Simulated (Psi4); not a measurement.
# CaI (SMILES [Ca][I]) at UM06-L/def2-QZVPD (core potential, sweep point 6)

What is the energy change on altering one bond length of CaI at UM06-L/def2-QZVPD (core potential, sweep point 6)? 

The results are computed with Psi4 1.11.

6 further runs of the same task are left out: 6 that didn't finish.

### Step 1. The structure to begin with

CaI has 2 atoms, charge 0, and is taken as a doublet. As SMILES, `[Ca][I]`. The shape is that of a PBE0-D4/def2-TZVP optimisation.

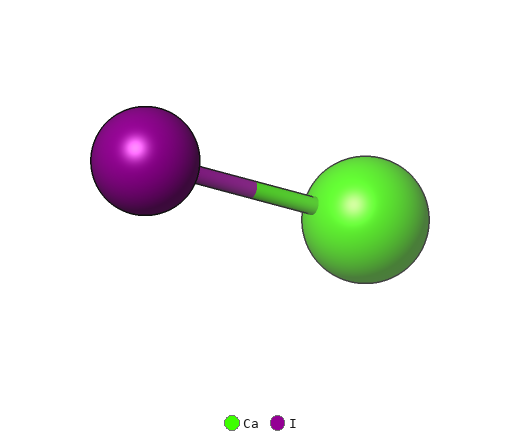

Viewed from a chosen angle; calcium green, iodine purple.

### Step 2. The energy at UM06-L/def2-QZVPD (core potential, sweep point 6)

cai.in reads:

```
memory 1600 MB

molecule m {
  0 2
  Ca     0.00000000     0.00000000     0.09671618
  I      0.00000000     0.00000000     5.43489013
  units bohr
  symmetry c1
}

set {
  basis def2-QZVPD
  reference uks
  puream true
  scf_type pk
  dft_radial_points 99
  dft_spherical_points 590
  maxiter 100
}

e_tot = energy("m06-l")
```

Run with:

```
$ psi4 -i cai.in -o cai.out -n 1
```

cai.out (excerpt; [...] marks lines left out):

```text
[...]
    !!!  WARNING: ECP capability is in beta. Please check occupations closely.  !!!
[...]
  Running in c1 symmetry.
[...]
  Nuclear repulsion =   93.664988193200401
[...]
  Multiplicity = 2
[...]
  Nalpha       = 23
  Nbeta        = 22
[...]
    Number of basis functions: 147
[...]
   @UKS iter   1:  -974.51656066553699   -1.39481e+00   9.44222e-03 ADIIS/DIIS
[...]
   @UKS iter  13:  -975.50966300221376   -1.15082e-07   4.84682e-07 DIIS
[...]
   @S^2 Observed:                7.512443330E-01
[...]
    Orbital Energies [Eh]
    ---------------------
    Alpha Occupied:
       1A   -144.991917     2A    -15.376425     3A    -12.452540
       4A    -12.452540     5A    -12.450557     6A     -6.707076
       7A     -4.736908     8A     -4.736710     9A     -4.736710
      10A     -1.812025    11A     -1.811714    12A     -1.811714
      13A     -1.811614    14A     -1.811613    15A     -1.786858
      16A     -1.062075    17A     -1.062074    18A     -1.055276
      19A     -0.596598    20A     -0.243805    21A     -0.216135
      22A     -0.216135    23A     -0.137189
    Alpha Virtual:
      24A     -0.068706    25A     -0.068705    26A     -0.067985
[...]
  @UKS Final Energy:  -975.50966300221376
   => Energetics <=
    Nuclear Repulsion Energy =             93.6649881932004007
    One-Electron Energy =               -1633.3643096966679877
    Two-Electron Energy =                 622.7220668438789062
    DFT Exchange-Correlation Energy =     -58.5324083426250468
    Empirical Dispersion Energy =           0.0000000000000000
    VV10 Nonlocal Energy =                  0.0000000000000000
    Total Energy =                       -975.5096630022137560
[...]
 Multipole Moments:
 ------------------------------------------------------------------------------------
     Multipole            Electronic (a.u.)      Nuclear  (a.u.)        Total (a.u.)
 ------------------------------------------------------------------------------------
 L = 1.  Multiply by 2.5417464519 to convert [e a0] to [Debye]
 Dipole X            :          0.0000244            0.0000000            0.0000244
 Dipole Y            :         -0.0000040            0.0000000           -0.0000040
 Dipole Z            :         47.6947601          -49.2342901           -1.5395300
 Magnitude           :                                                    1.5395300
[...]
```

Wall time 43 s (1 thread of Intel Xeon at 2.70GHz, shared host); peak memory 1.4 GiB.

### Step 3. The distorted shape

input.in reads:

```
memory 1.6 GB

molecule system {
  0 2
  Ca     0.00000000     0.00000000    -2.57244638
  I      0.00000000     0.00000000     5.43489013
  units au
  symmetry c1
}

set basis def2-QZVPD
set reference uks
set puream true
set scf_type pk
set dft_radial_points 99
set dft_spherical_points 590
set maxiter 150
set level_shift 0.3
set level_shift_cutoff 1e-09
set d_convergence 1e-06

e_tot = energy('m06-l')
print_variables()
```

Run with:

```
$ psi4 input.in input.out -n 1
```

input.out (excerpt; [...] marks lines left out):

```text
[...]
    !!!  WARNING: ECP capability is in beta. Please check occupations closely.  !!!
[...]
  Running in c1 symmetry.
[...]
  Nuclear repulsion =   62.442736030335759
[...]
  Multiplicity = 2
[...]
  Nalpha       = 23
  Nbeta        = 22
[...]
    Number of basis functions: 147
[...]
   @UKS iter   1:  -974.42980371185593   -1.40325e+00   9.20942e-03 DIIS/ADIIS/SHIFT
[...]
   @UKS iter  40:  -975.44894841386781   -8.21045e-08   9.39356e-07 DIIS/SHIFT
[...]
   @S^2 Observed:                7.650541067E-01
[...]
    Orbital Energies [Eh]
    ---------------------
    Alpha Occupied:
       1A   -145.066894     2A    -15.453180     3A    -12.528739
       4A    -12.528739     5A    -12.528142     6A     -6.674729
       7A     -4.708624     8A     -4.702199     9A     -4.702199
      10A     -1.856948    11A     -1.782625    12A     -1.780938
      13A     -1.780938    14A     -1.775709    15A     -1.775706
      16A     -1.129412    17A     -1.129412    18A     -1.125553
      19A     -0.556784    20A     -0.201680    21A     -0.176276
      22A     -0.172873    23A     -0.172873
    Alpha Virtual:
      24A      0.176613    25A      0.176614    26A      0.179560
[...]
  @UKS Final Energy:  -975.44894841386781
   => Energetics <=
    Nuclear Repulsion Energy =             62.4427360303357588
    One-Electron Energy =               -1570.4468757960414678
    Two-Electron Energy =                 590.9883913136520732
    DFT Exchange-Correlation Energy =     -58.4331999618141182
    Empirical Dispersion Energy =           0.0000000000000000
    VV10 Nonlocal Energy =                  0.0000000000000000
    Total Energy =                       -975.4489484138678108
[...]
 Multipole Moments:
 ------------------------------------------------------------------------------------
     Multipole            Electronic (a.u.)      Nuclear  (a.u.)        Total (a.u.)
 ------------------------------------------------------------------------------------
 L = 1.  Multiply by 2.5417464519 to convert [e a0] to [Debye]
 Dipole X            :          0.0000647            0.0000000            0.0000647
 Dipole Y            :          0.0002071            0.0000000            0.0002071
 Dipole Z            :         69.9074292          -73.8521323           -3.9447031
 Magnitude           :                                                    3.9447032
[...]
```

It took 1.8 min on 1 thread of Intel Xeon at 2.70GHz, shared host; peak memory 1.3 GiB.

### Step 4. What came out

At UM06-L/def2-QZVPD (core potential, sweep point 6):

| quantity | value |
| --- | --- |
| first shape: total energy | -975.50966 Eh |
| first shape: dipole moment | 3.91 D |
| first shape: HOMO energy (highest over α and β) | -3.73 eV |
| first shape: LUMO energy (lowest over α and β) | -2.35 eV |
| first shape: ⟨S²⟩ | 0.751 |
| distorted shape: total energy | -975.44895 Eh |
| distorted shape: dipole moment | 10.03 D |
| distorted shape: HOMO energy (highest over α and β) | -4.63 eV |
| distorted shape: ⟨S²⟩ | 0.765 |
| energy change with the Ca1–I2 bond stretched from 2.825 to 4.237 Å | 1.652 eV |

In words: With the Ca1–I2 bond stretched from 2.825 to 4.237 Å the energy rises by 1.65 eV (159 kJ/mol). The first shape isn't relaxed at this level, so the change isn't measured from a minimum.
